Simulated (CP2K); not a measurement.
**AM1 run of CH2F3Si (SMILES [CH2][Si](F)(F)F)**

What is the vertical ionisation energy of CH2F3Si at AM1? 

The calculation is run with CP2K 2026.2.

**1. Starting point**

CH2F3Si has 7 atoms, charge 0, and is taken as a doublet. SMILES: `[CH2][Si](F)(F)F`. The coordinates come from a PBE0-D4/def2-TZVP relaxation.

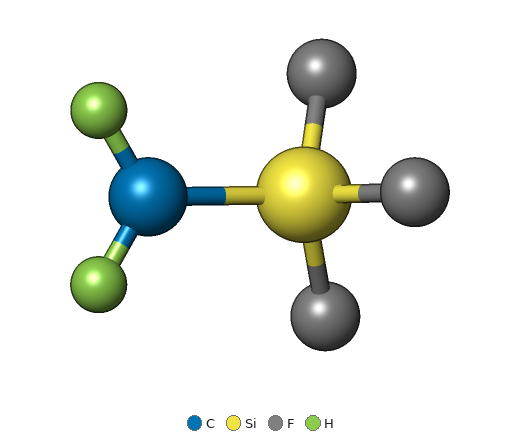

Viewed from a chosen angle; carbon blue, silicon yellow, fluorine grey, hydrogen green.

**2. A single-point energy at AM1**

Input file mol.inp:

```
&GLOBAL
   PROJECT mol
   RUN_TYPE ENERGY
   PRINT_LEVEL MEDIUM
&END GLOBAL

&FORCE_EVAL
   METHOD Quickstep
   &DFT
      MULTIPLICITY 2
      LSD T
      &QS
         METHOD AM1
         EPS_DEFAULT 1.0E-10
         &SE
            &COULOMB
               CUTOFF [angstrom] 50
               RC_RANGE [angstrom] 0
            &END COULOMB
            &EXCHANGE
               CUTOFF [angstrom] 50
               RC_RANGE [angstrom] 0
            &END EXCHANGE
         &END SE
      &END QS
      ! cluster boundary conditions
      &POISSON
         PERIODIC NONE
         POISSON_SOLVER ANALYTIC
      &END POISSON
      &SCF
         SCF_GUESS ATOMIC
         EPS_SCF 1.0E-07
         MAX_SCF 100
         ADDED_MOS 4
         &DIAGONALIZATION
            ALGORITHM STANDARD
         &END DIAGONALIZATION
         &MIXING
            METHOD DIRECT_P_MIXING
            ALPHA 0.4
         &END MIXING
      &END SCF
      ! extra output
      &PRINT
         &MOMENTS
            PERIODIC F
            REFERENCE COM
            MAX_MOMENT 1
         &END MOMENTS
         &MO ON
            ENERGIES T
            OCCUPATION_NUMBERS T
            NDIGITS 6
            &EACH
               QS_SCF 0
            &END EACH
            ADD_LAST NUMERIC
         &END MO
         &HIRSHFELD OFF
         &END HIRSHFELD
      &END PRINT
   &END DFT
   &SUBSYS
      ! box in angstrom
      &CELL
         ABC 11.6 10.5 11.7
         PERIODIC NONE
      &END CELL
      &COORD
         SCALED T
         C    0.43235345   0.59643810   0.57167094
         Si   0.53017241   0.53333333   0.46508974
         F    0.49280172   0.57518095   0.34109829
         F    0.53469828   0.38313333   0.46529487
         F    0.65724138   0.58116190   0.48619231
         H    0.34275862   0.61686667   0.55275641
         H    0.45919828   0.61466667   0.65890171
      &END COORD
   &END SUBSYS
&END FORCE_EVAL
```

The run is started by

```bash
$ OMP_NUM_THREADS=1 cp2k.psmp -i mol.inp > mol.out 2>&1
```

Log:

```text
CP2K| version string:                                       CP2K version 2026.2
[...]
 GLOBAL| Method name                                                        CP2K
[...]
 GLOBAL| Run type                                                         ENERGY
[...]
                             - Atoms:                                          7
[...]
                             - Spherical basis functions:                     22
[...]
 Number of electrons:                                                         16
[...]
     1 P_Mix/Diag. 0.40E+00    0.0     0.42020883       -57.4033010889 -5.74E+01
[...]
    18 DIIS/Diag.  0.69E-07    0.0     0.00000006       -62.4676561641 -3.69E-13
  *** SCF run converged in    18 steps ***
  Core-core repulsion energy [eV]:                           2240.25026269888485
  Core Hamiltonian energy [eV]:                             -2900.86314741668957
  Two-electron integral energy [eV]:                        -2078.43697156756252
  Electronic energy [eV]:                                   -3940.08163320047106
  Total energy [eV]:                                        -1699.83137050158621
  Atomic reference energy [eV]:                              1688.56902142513604
  Heat of formation [kcal/mol]:                              -259.71596015426803
[...]
 SE_DIPOLE| Moment [Debye]          1.05316454      -0.58969715      -1.15679886
 SE_DIPOLE| Derivative [a.u.]       0.00000000       0.00000000       0.00000000
 ENERGY| Total FORCE_EVAL ( QS ) energy [hartree]            -62.467656164132563
[...]
```

Wall time 0.81 s (1 thread of Intel Xeon 6975P-C (Granite Rapids), shared host); peak memory 0.19 GiB.

**3. The singlet cation**

Input file gas.inp:

```
&FORCE_EVAL
    METHOD Quickstep
    &DFT
        CHARGE 1
        &QS
            METHOD AM1
            EPS_DEFAULT 1.0E-10
            &SE
                &COULOMB
                    CUTOFF [angstrom] 50
                    RC_RANGE [angstrom] 0
                &END COULOMB
                &EXCHANGE
                    CUTOFF [angstrom] 50
                    RC_RANGE [angstrom] 0
                &END EXCHANGE
            &END SE
        &END QS
        &POISSON
            PERIODIC NONE
            POISSON_SOLVER ANALYTIC
        &END POISSON
        &SCF
            SCF_GUESS ATOMIC
            EPS_SCF 1.0E-07
            MAX_SCF 100
            ADDED_MOS 4
            &DIAGONALIZATION
                ALGORITHM STANDARD
            &END DIAGONALIZATION
            &MIXING
                METHOD DIRECT_P_MIXING
                ALPHA 0.4
            &END MIXING
        &END SCF
        &PRINT
            &MOMENTS
                PERIODIC F
                REFERENCE COM
                MAX_MOMENT 1
            &END MOMENTS
            &MO ON
                ENERGIES T
                OCCUPATION_NUMBERS T
                NDIGITS 6
                &EACH
                    QS_SCF 0
                &END EACH
                ADD_LAST NUMERIC
            &END MO
            &HIRSHFELD OFF
            &END HIRSHFELD
        &END PRINT
    &END DFT
    &SUBSYS
        &CELL
            ABC 11.6 10.5 11.7
            PERIODIC NONE
        &END CELL
        &COORD
            SCALED T
            C    0.43235345   0.59643810   0.57167094
            Si   0.53017241   0.53333333   0.46508974
            F    0.49280172   0.57518095   0.34109829
            F    0.53469828   0.38313333   0.46529487
            F    0.65724138   0.58116190   0.48619231
            H    0.34275862   0.61686667   0.55275641
            H    0.45919828   0.61466667   0.65890171
        &END COORD
    &END SUBSYS
&END FORCE_EVAL

&GLOBAL
    PROJECT_NAME gas
    RUN_TYPE ENERGY
    PRINT_LEVEL MEDIUM
&END GLOBAL
```

The run is started by

```bash
$ OMP_NUM_THREADS=1 cp2k.psmp gas.inp > gas.out
```

Log:

```text
CP2K| version string:                                       CP2K version 2026.2
[...]
 GLOBAL| Method name                                                        CP2K
[...]
 GLOBAL| Run type                                                         ENERGY
[...]
                             - Atoms:                                          7
[...]
                             - Spherical basis functions:                     22
[...]
 Number of electrons:                                                         30
[...]
     1 P_Mix/Diag. 0.40E+00    0.0     0.79337349       -56.7224438227 -5.67E+01
[...]
    19 DIIS/Diag.  0.44E-07    0.0     0.00000003       -62.0864055907 -8.53E-14
  *** SCF run converged in    19 steps ***
  Core-core repulsion energy [eV]:                           2240.25026269888485
  Core Hamiltonian energy [eV]:                             -2854.84804158161569
  Two-electron integral energy [eV]:                        -2149.71847184092212
  Electronic energy [eV]:                                   -3929.70727750207652
  Total energy [eV]:                                        -1689.45701480319190
  Atomic reference energy [eV]:                              1688.56902142513604
  Heat of formation [kcal/mol]:                               -20.47761539150292
[...]
 SE_DIPOLE| Moment [Debye]          5.71120751      -3.29579178      -6.27917254
 SE_DIPOLE| Derivative [a.u.]       0.00000000       0.00000000       0.00000000
 ENERGY| Total FORCE_EVAL ( QS ) energy [hartree]            -62.086405590729818
[...]
```

Run time: 0.87 s. Hardware: 1 thread of Intel Xeon 6975P-C (Granite Rapids), shared host; peak memory 0.19 GiB.

**4. Results**

Level: AM1.

| quantity | value |
| --- | --- |
| doublet CH2F3Si: total energy | -62.46766 Eh |
| doublet CH2F3Si: dipole moment | 1.67 D |
| doublet CH2F3Si: HOMO energy (highest over α and β) | -10.90 eV |
| doublet CH2F3Si: LUMO energy (lowest over α and β) | -0.01 eV |
| doublet CH2F3Si: heat of formation | -259.7 kcal/mol |
| singlet cation: total energy | -62.08641 Eh |
| singlet cation: HOMO energy | -19.46 eV |
| singlet cation: LUMO energy | -9.84 eV |
| singlet cation: HOMO–LUMO gap | 9.62 eV |
| singlet cation: heat of formation | -20.5 kcal/mol |
| vertical ionisation energy (to the singlet cation) | 10.374 eV |

In words: Removing an electron at fixed nuclei costs 10.37 eV (1001 kJ/mol).
